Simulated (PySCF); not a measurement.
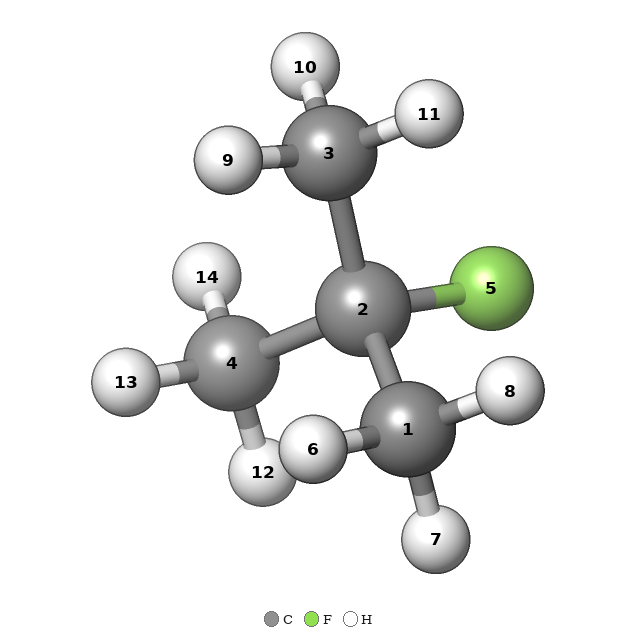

Atoms carry their numbers in the input. Computed geometry: PBE0-D3(BJ)/def2-SVP optimisation. No frequency run is at hand to confirm it as a minimum.

Question: Describe the coordination of atom 2.

Answer: C2 has 4 neighbours (C1 at 1.52, C3 at 1.52, C4 at 1.52, F5 at 1.40 Å); the arrangement is tetrahedral.

Question: How are the neighbours of atom 1 arranged?

Answer: C1 has 4 neighbours (C2 at 1.52, H6 at 1.10, H7 at 1.10, H8 at 1.10 Å); the arrangement is tetrahedral.

Time and hardware: the PBE0-D3(BJ)/def2-SVP geometry optimisation behind this (14 atoms in its input) took 54 s of wall time on one thread of Arm Neoverse N1, with a peak memory of 0.49 GiB. The host was shared with other jobs.
